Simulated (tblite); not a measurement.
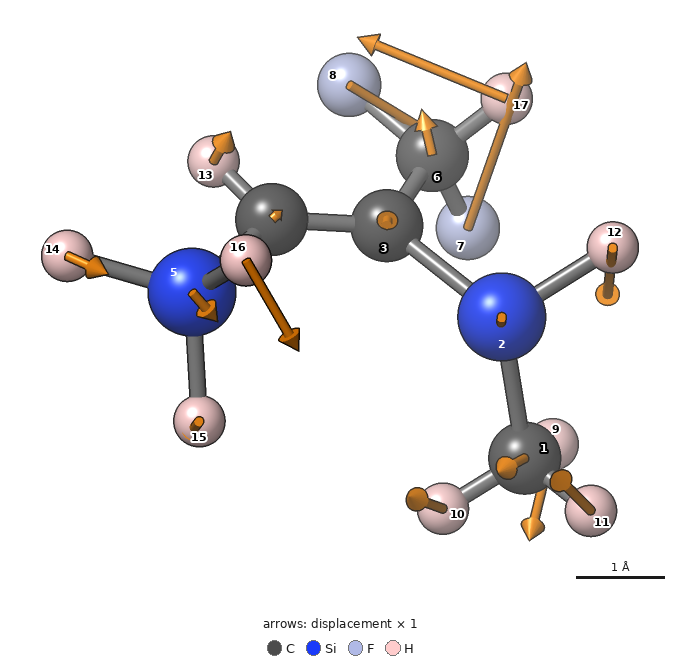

A relaxation of C$_{4}$H$_{9}$F$_{2}$Si$_{2}$ (multiplicity 2). The starting structure is drawn; orange arrows show the displacements, at their true length. The two geometries are superimposed by the best rigid fit.

The picture is a ball-and-stick view, seen at a tilt.

Theory: GFN2-xTB geometry optimisation, gas phase (tblite). 

What happened in the run?

Answer. Over 204 geometry steps the energy falls by 41.7 kJ/mol. An F atom moves most after the best rigid fit: 2.47 Å. By element the largest moves are F 2.47 Å, H 2.02 Å, Si 1.14 Å, C 0.71 Å. Among the contacts that change: C–Si 1.847 → 1.888 Å, H–Si 1.493 → 1.456 Å, C–Si 1.850 → 1.826 Å, C–Si 1.837 → 1.861 Å. Bond angles that change, for instance: C–Si–C 112.9° → 127.0°, C–Si–H 108.4° → 117.0°, Si–C–H 110.3° → 116.0°. Among other motions, groups turn about C–C by about 125°.

The GFN2-xTB geometry optimisation behind this (17 atoms in its input) needed 1.3 s on one thread of AMD EPYC 9R45, with a peak memory of 0.19 GiB. The host was shared with other jobs.
